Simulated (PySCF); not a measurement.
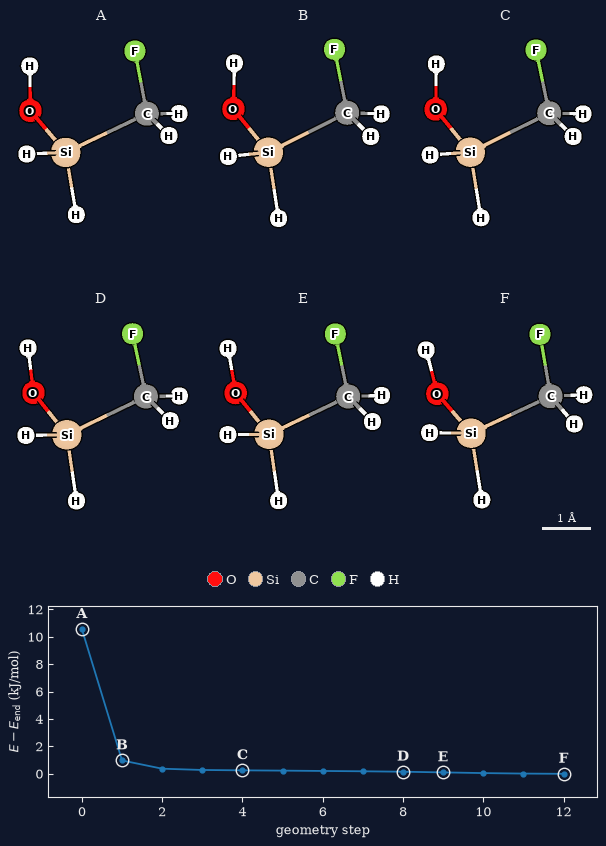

Frames of a relaxation of CH5FOSi, marked on the history of the run. The picture is a ball-and-stick view, seen at a tilt.

The start comes from GFN2-xTB. Its atoms were then displaced at random by about 0.01 Å.

The calculation used PySCF, PBE0-D3(BJ)/def2-SVP geometry optimisation, gas phase. 

> Describe the path.

The largest move after the best rigid fit is that of an H atom, 0.16 Å. Largest moves by element: H 0.16 Å, F 0.12 Å, O 0.12 Å, Si 0.06 Å, C 0.01 Å. Some distances before and after: C–Si 1.935 → 1.895 Å, C–H 1.075 → 1.106 Å, H–Si 1.460 → 1.489 Å, H–O 0.941 → 0.961 Å. Among the angles between lasting bonds that change: H–Si–H 114.7° → 110.7°, H–C–H 111.2° → 107.2°, O–Si–H 103.2° → 106.5°. The energy falls by 10.6 kJ/mol in 12 geometry steps. From step 0 to 1: an H atom moves most (0.12 Å), energy −9.59 kJ/mol. From step 1 to 4: an H atom moves most (0.03 Å), energy −0.72 kJ/mol. From step 4 to 8: an H atom moves most (0.09 Å), energy −0.10 kJ/mol. From step 8 to 9: an H atom moves most (0.05 Å), energy −0.05 kJ/mol. From step 9 to 12: an H atom moves most (0.10 Å), energy −0.10 kJ/mol.

Cost: the PBE0-D3(BJ)/def2-SVP geometry optimisation behind this (9 atoms in its input) took 25 s of wall time on one thread of Arm Neoverse V1, with a peak memory of 0.35 GiB. The host was shared with other jobs.
